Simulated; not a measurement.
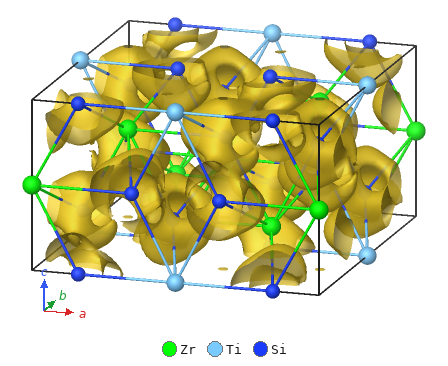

*Zr3TiSi8. Isosurface of the ELF at 0.65 (yellow), seen slightly off an axis. Only the valence region is drawn (cores and ρ < 0.01 e/Å³ removed). Sticks mark near contacts.*

Space group C222; a structure generated by program, which may or may not match a known phase; computed without spin polarisation.

Computed with DFT PBE, scalar-relativistic, plane waves, PAW.

Q: Identify the bonds, lone pairs and shells in this picture.

A: The ELF exceeds this value in channels that run through the cell in one direction, counted in one cell of 24 atoms. Any copies at cell faces, edges or corners count once.

Values along some short contacts:
Ti–Si (2.62 Å): the ELF peaks at about 0.75 in the valence shell of Si, 0.9 Å from its nucleus, and is about 0.40 at the midpoint. Zr–Si (2.67 Å): the ELF peaks at about 0.80 in the valence shell of Si, 0.9 Å from its nucleus, and is about 0.35 at the midpoint.

Timing: the PBE single point behind this (12 atoms in its input) took 41 s of wall time on 4 threads of Intel Xeon 6975P-C (Granite Rapids), with a peak memory of 1.5 GiB. The host was shared, so the time is rough. The program was a development build.
